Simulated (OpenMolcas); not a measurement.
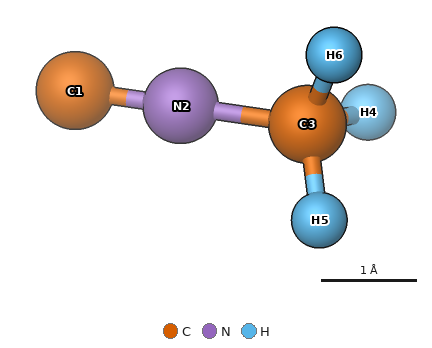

Figure 1. The input geometry (ball-and-stick view, seen at a tilt; atoms are numbered from 1 in the order of the input).

## Run report: C₂H₃N, single-point calculation (part 1 of 2)

- system: C₂H₃N (isocyanomethane), multiplicity 3, SMILES [C-]#[N+]C
- method: CASPT2/ANO-RCC-VDZP, DKH2 (OpenMolcas 26.06)

The geometry is that of the parent species in another charge or spin state. The geometry comes from this level: GFN2-xTB.

**Log**
```
--- Start Module: gateway ---

                                              &GATEWAY

                       available to each process: 1.9 GB of memory, 1 thread

++    Symmetry information:
      ---------------------

                    Character Table for C1

                             E
                    a        1  x, y, xy, Rz, z, xz, Ry, yz, Rx, I
--

++    Basis set information:
      ----------------------

      Basis set label: C.ANO-RCC...3S2P1D.

      Electronic valence basis set:
      ------------------
      Associated Effective Charge   6.000000 au
      Associated Actual Charge      6.000000 au
      Nuclear Model: Point charge

      Shell  nPrim  nBasis  Cartesian Spherical Contaminant
         s      14       3        X
         p       9       2        X
         d       4       1                 X

      Basis set label: N.ANO-RCC...3S2P1D.

      Electronic valence basis set:
      ------------------
      Associated Effective Charge   7.000000 au
      Associated Actual Charge      7.000000 au
      Nuclear Model: Point charge

      Shell  nPrim  nBasis  Cartesian Spherical Contaminant
         s      14       3        X
         p       9       2        X
         d       4       1                 X

      Basis set label: C.ANO-RCC...3S2P1D.

      Electronic valence basis set:
      ------------------
      Associated Effective Charge   6.000000 au
      Associated Actual Charge      6.000000 au
      Nuclear Model: Point charge

      Shell  nPrim  nBasis  Cartesian Spherical Contaminant
         s      14       3        X
         p       9       2        X
         d       4       1                 X

      Basis set label: H.ANO-RCC...2S1P.

      Electronic valence basis set:
      ------------------
      Associated Effective Charge   1.000000 au
      Associated Actual Charge      1.000000 au
      Nuclear Model: Point charge

      Shell  nPrim  nBasis  Cartesian Spherical Contaminant
         s       8       2        X
         p       4       1        X
--

++    Molecular structure info:
      -------------------------

                    ************************************************
                    **** Cartesian Coordinates / bohr, angstrom ****
                    ************************************************

     Center  Label                x              y              z                     x              y              z
        1      C1               1.502597      -3.232131       1.658820              0.795140      -1.710370       0.877810
        2      N2               0.659703      -1.429521       0.732666              0.349100      -0.756470       0.387710
        3      C3              -0.344478       0.741699      -0.380553             -0.182290       0.392490      -0.201380
        4      H4              -2.136033       0.279963      -1.292251             -1.130340       0.148150      -0.683830
        5      H5               0.977442       1.465917      -1.788267              0.517240       0.775730      -0.946310
        6      H6              -0.659250       2.174073       1.069585             -0.348860       1.150470       0.566000

                    ***************************************
                    *    InterNuclear Distances / bohr    *
                    ***************************************

               1 C1            2 N2            3 C3            4 H4            5 H5            6 H6
    1 C1       0.000000
    2 N2       2.194911        0.000000
    3 C3       4.833431        2.638528        0.000000
    4 H4       5.855190        3.852112        2.062538        0.000000
    5 H5       5.850629        3.852223        2.062431        3.368419        0.000000
    6 H6       5.852164        3.852148        2.062445        3.368503        3.368614        0.000000

                    *******************************************
                    *    InterNuclear Distances / angstrom    *
                    *******************************************

               1 C1            2 N2            3 C3            4 H4            5 H5            6 H6
    1 C1       0.000000
    2 N2       1.161497        0.000000
    3 C3       2.557741        1.396249        0.000000
    4 H4       3.098433        2.038450        1.091448        0.000000
    5 H5       3.096019        2.038509        1.091392        1.782490        0.000000
    6 H6       3.096832        2.038469        1.091399        1.782535        1.782594        0.000000

                    **************************************
                    *    Valence Bond Angles / degree    *
                    **************************************
                          Atom centers                 Phi
                      1 C1       2 N2       3 C3       179.78
                      2 N2       3 C3       4 H4       109.44
                      2 N2       3 C3       5 H5       109.45
                      2 N2       3 C3       6 H6       109.45
                      4 H4       3 C3       5 H5       109.49
                      4 H4       3 C3       6 H6       109.49
                      5 H5       3 C3       6 H6       109.50

           ***************************************************************
           *              Valence Dihedral Angles / degree               *
           ***************************************************************
                    Atom centers                       Phi1     Phi2     Theta
           1 C1       2 N2       3 C3       4 H4        179.78   109.44   160.17
           1 C1       2 N2       3 C3       5 H5        179.78   109.45    40.18
           1 C1       2 N2       3 C3       6 H6        179.78   109.45   -79.84
--

            Nuclear Potential Energy             60.64626818 au

--- Stop Module: gateway /rc=_RC_ALL_IS_WELL_ ---

--- Start Module: seward ---

                                              &SEWARD

                       available to each process: 1.9 GB of memory, 1 thread

               SEWARD will generate:
                  Multipole Moment integrals up to order  2
                  Kinetic Energy integrals
                  Nuclear Attraction integrals (point charge)
                  One-Electron Hamiltonian integrals
                  Velocity integrals
                  Relativistic Douglas-Kroll-Hess integrals:
                    - Parametrization         : EXP
                    - DKH order of Hamiltonian: 2
                    - DKH order of Properties : 0
                         - multipole moment operators
                         - electric potential operators
                         - contact operators
                  Orbital angular momentum around (  0.5193  -1.1201   0.5746 )
                  Velocity quadrupole around (  0.5193  -1.1201   0.5746 )
                  Atomic mean-field integrals
                  Two-Electron Repulsion integrals

                   Integrals are discarded if absolute value <: 1.00E-14
                   Integral cutoff threshold is set to       <: 1.00E-16

            Nuclear Potential Energy             60.64626818 au

      Basis set specifications :
      Symmetry species         a
      Basis functions           57

--- Stop Module: seward /rc=_RC_ALL_IS_WELL_ ---
--- Module seward spent 3 seconds ---

--- Start Module: rasscf ---

                                              &RASSCF

                       available to each process: 1.9 GB of memory, 1 thread

      Header of the ONEINT file:
      --------------------------

      OrdInt status: non-squared

      Cartesian coordinates in angstrom:
      -----------------------------------------------------
      No.  Label        X            Y            Z
      -----------------------------------------------------
       1   C1         0.79514000  -1.71037000   0.87781000
       2   N2         0.34910000  -0.75647000   0.38771000
       3   C3        -0.18229000   0.39249000  -0.20138000
       4   H4        -1.13034000   0.14815000  -0.68383000
       5   H5         0.51724000   0.77573000  -0.94631000
       6   H6        -0.34886000   1.15047000   0.56600000
      -----------------------------------------------------
      Nuclear repulsion energy =   60.64626818

++    Wave function specifications:
      -----------------------------

      Number of closed shell electrons          20
      Number of electrons in active shells       2
      Max number of holes in RAS1 space          0
      Max nr of electrons in RAS3 space          0
      Number of inactive orbitals               10
      Number of active orbitals                  2
      Number of secondary orbitals              45
      Spin quantum number                      1.0
      State symmetry                             1
--

++    Orbital specifications:
      -----------------------

      Symmetry species                           1
                                                 a
      Frozen orbitals                            0
      Inactive orbitals                         10
      Active orbitals                            2
      RAS1 orbitals                              0
      RAS2 orbitals                              2
      RAS3 orbitals                              0
      Secondary orbitals                        45
      Deleted orbitals                           0
      Number of basis functions                 57
--

++    CI expansion specifications:
      ----------------------------

      Number of CSFs                             1
      Number of determinants                     1
      Number of root(s) required                 1
      Root chosen for geometry opt.              1
      CI root used                               1

      highest root included in the CI            1
      max. size of the explicit Hamiltonian      1
--

++    Optimization specifications:
      ----------------------------

      RASSCF algorithm: Conventional
      Maximum number of macro iterations       200
      Maximum number of SX iterations          100
      Threshold for RASSCF energy            1.000E-08
      Threshold for max MO rotation          1.000E-01
      Threshold for max BLB element          1.000E-04
      Level shift parameter                  5.000E-01
      Make Quasi-Newton update
--

      The MO-coefficients are taken from the file:
      step2.RasOrb
      Title: RASSCF average (pseudo-natural) orbitals

      Total molecular charge    0.00

      ************************************************************************************************************************
      *                                            Wave function control section                                             *
      ************************************************************************************************************************

                                         RASSCF iterations: Energy and convergence statistics
                                         ----------------------------------------------------
```

Run time: the OpenMolcas run behind this (6 atoms in its input) needed 7.8 s of wall time on one thread of Arm Neoverse V2. Command: `pymolcas step4.input > step4.log`. The host was shared with other jobs, which can slow a run.
